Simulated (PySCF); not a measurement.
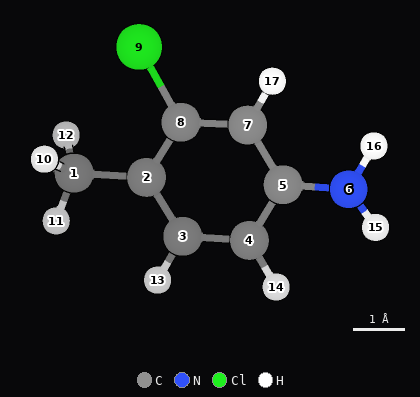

**Figure 1.** The structure (ball-and-stick view, seen at a tilt; atoms are numbered from 1 in the order of the input). Bond lengths as drawn: C–C 1.38 to 1.50 Å, C–Cl 1.73 Å, C–H 1.08 to 1.09 Å, C–N 1.38 Å and H–N 1.01 Å.

C$_{7}$H$_{8}$ClN: NMR shielding calculation

- system: C$_{7}$H$_{8}$ClN (3-chloro-4-methylaniline)
- method: GIAO PBE0/6-31G* NMR shielding, non-relativistic, gas phase (PySCF 2.14.0)

The geometry comes from this level: GFN2-xTB. It belongs to a series of runs on one base structure; here: PBE0/6-31G*; guess vsap. Figures and captions count atoms from 1; the log counts them from 0 in places.

## Input
```
{"job": {"kind": "nmr", "xc": "PBE0", "basis": "6-31G*", "pop": false, "scf": {"guess": "vsap"}}, "charge": 0, "multiplicity": 1}
C      2.675553    -0.132834    -0.221048
C      1.185954    -0.037158    -0.115045
C      0.431159     0.683531    -1.031996
C     -0.942365     0.775292    -0.935042
C     -1.622147     0.142000     0.105524
N     -2.984177     0.291046     0.257239
C     -0.881763    -0.588940     1.034423
C      0.491744    -0.667373     0.913141
Cl     1.366624    -1.592475     2.089599
H      3.145798     0.275900     0.672700
H      3.033563     0.415303    -1.088123
H      2.986008    -1.173378    -0.308751
H      0.936957     1.185321    -1.843767
H     -1.500611     1.343142    -1.664918
H     -3.498583     0.568019    -0.562706
H     -3.449578    -0.387218     0.837798
H     -1.381135    -1.088149     1.851062
```

The first line tells a small driver script what to run in PySCF; the rest is the geometry in Å.

Hardware: 1 CPU thread, shared host.

Launch command:
```bash
OMP_NUM_THREADS=1 python <driver script> task.json out
```

## Log
```
final grid: 144176 points
cycle   1  E = -777.3595719528  dE =  6.139e+00  |g| = 5.231e+00  |ddm| = 2.300e+01
cycle   2  E = -755.1712500445  dE =  2.219e+01  |g| = 9.121e+00  |ddm| = 2.595e+01
cycle   3  E = -784.4918701262  dE = -2.932e+01  |g| = 2.311e+00  |ddm| = 1.356e+01
cycle   4  E = -784.8516182718  dE = -3.597e-01  |g| = 1.957e+00  |ddm| = 5.876e+00
cycle   5  E = -785.8730916504  dE = -1.021e+00  |g| = 5.637e-01  |ddm| = 2.775e+00
cycle   6  E = -785.9497719212  dE = -7.668e-02  |g| = 1.863e-01  |ddm| = 7.128e-01
cycle   7  E = -785.9576680392  dE = -7.896e-03  |g| = 6.602e-02  |ddm| = 2.281e-01
cycle   8  E = -785.9587189557  dE = -1.051e-03  |g| = 1.532e-02  |ddm| = 8.583e-02
cycle   9  E = -785.9587758467  dE = -5.689e-05  |g| = 3.824e-03  |ddm| = 1.925e-02
cycle  10  E = -785.9587793018  dE = -3.455e-06  |g| = 1.873e-03  |ddm| = 6.566e-03
cycle  11  E = -785.9587802682  dE = -9.664e-07  |g| = 2.607e-04  |ddm| = 2.309e-03
cycle  12  E = -785.9587802863  dE = -1.802e-08  |g| = 1.027e-04  |ddm| = 3.799e-04
cycle  13  E = -785.9587802891  dE = -2.866e-09  |g| = 4.259e-05  |ddm| = 1.682e-04
cycle  14  E = -785.9587802895  dE = -3.686e-10  |g| = 2.619e-05  |ddm| = 7.294e-05
converged SCF energy = -785.9587802895

GIAO shielding tensors (ppm)
atom      isotropic    diamagn.    paramagn.     s11        s22        s33       span
  0 C      174.769     251.045     -76.276    160.113    172.106    192.087     31.975
  1 C       78.405     252.267    -173.862      2.694     54.947    177.573    174.880
  2 C       71.035     259.893    -188.857    -19.207     66.021    166.292    185.499
  3 C       91.381     260.398    -169.017     17.307     82.434    174.401    157.094
  4 C       59.077     252.050    -192.973    -18.018     34.521    160.728    178.746
  5 N      203.063     321.802    -118.739    177.876    180.298    251.013     73.137
  6 C       88.218     261.502    -173.285     20.602     86.889    157.162    136.560
  7 C       61.584     262.156    -200.573    -19.171     77.040    126.882    146.052
  8 Cl     771.000    1147.789    -376.789    623.579    707.992    981.430    357.850
  9 H       30.079      29.617       0.462     25.041     29.753     35.442     10.401
 10 H       30.686      29.946       0.740     25.485     30.248     36.324     10.839
 11 H       30.102      29.692       0.410     25.049     29.915     35.344     10.295
 12 H       25.392      31.342      -5.951     21.450     25.462     29.264      7.814
 13 H       26.290      31.252      -4.962     22.370     26.891     29.609      7.240
 14 H       29.668      29.911      -0.243     22.452     28.582     37.970     15.518
 15 H       29.668      29.975      -0.307     22.327     28.993     37.683     15.356
 16 H       26.105      31.749      -5.643     21.105     25.515     31.696     10.591
```

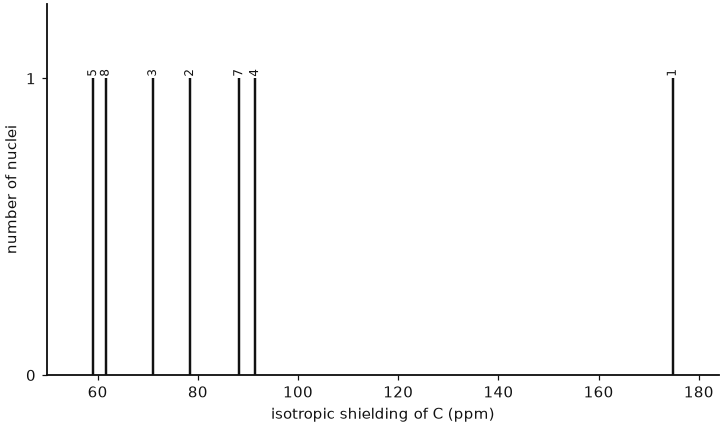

**Figure 2.** Isotropic shieldings of the carbon nuclei in this fixed geometry, labelled by atom number; shielding grows to the right, so chemical shift grows to the left. The least shielded is C5 (59.1 ppm), the most shielded C1 (174.8 ppm).

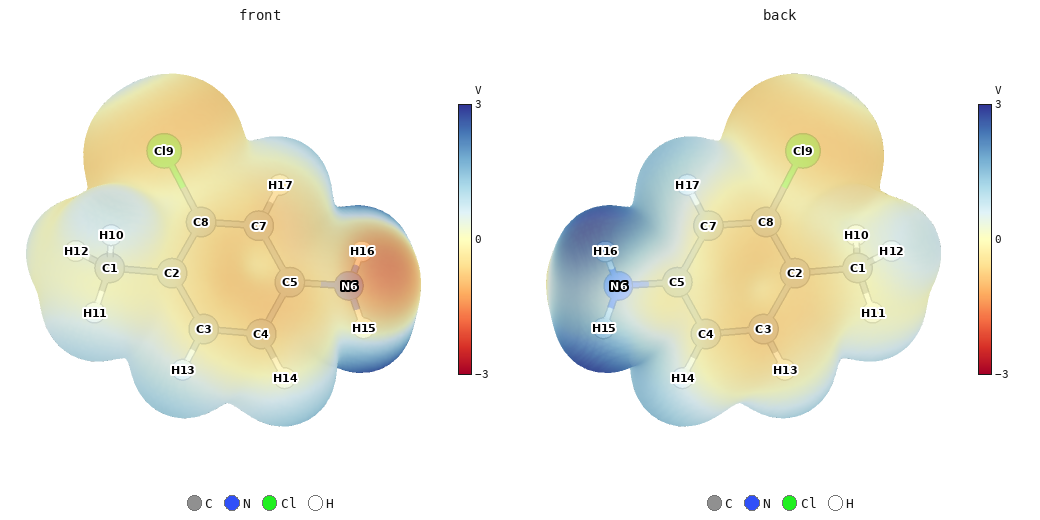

**Figure 3.** The molecular electrostatic potential painted on the density surface at 0.004 e/bohr³, seen at a tilt and from behind; red is negative and blue positive. Its dipole moment is 2.81 D.

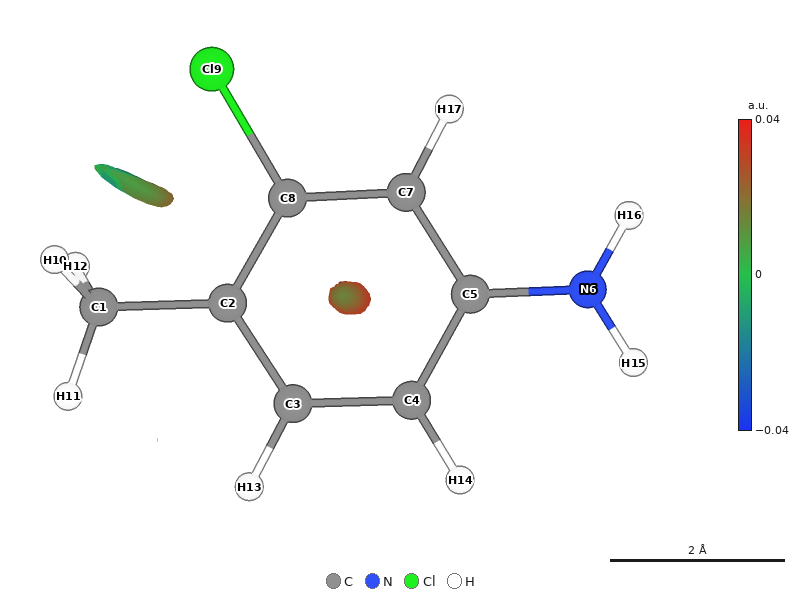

**Figure 4.** Non-covalent interaction (NCI) plot: the surface where the reduced density gradient is 0.6, for densities under 0.05 a.u., coloured by sign(λ₂)ρ; seen face on.

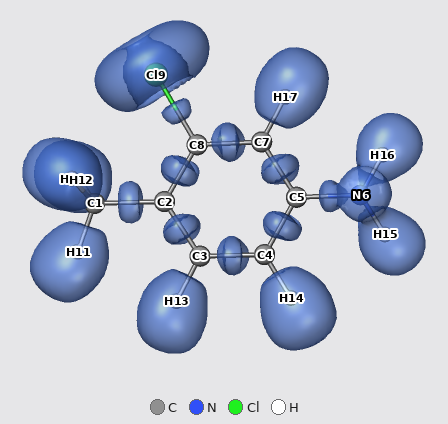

**Figure 5.** Isosurface of the ELF at 0.8 (blue), seen face on. Only the valence region is drawn (cores and ρ < 0.01 e/Å³ removed).

## Key numbers

- outcome: converged
- total energy: −785.958780 hartree
- HOMO: −5.67 eV
- LUMO: 0.13 eV
- dipole moment: 2.81 D
- isotropic shielding, C: 59.1 to 174.8 ppm
- isotropic shielding, N: 203.1 ppm
- isotropic shielding, Cl: 771.0 ppm
- isotropic shielding, H: 25.4 to 30.7 ppm
- wall time: 25 s
- peak memory: 0.69 GiB

Settings chosen away from the usual ones: PBE0/6-31G*; guess vsap.

Hardware used: one thread of Arm Neoverse V2. The machine was shared with other jobs.
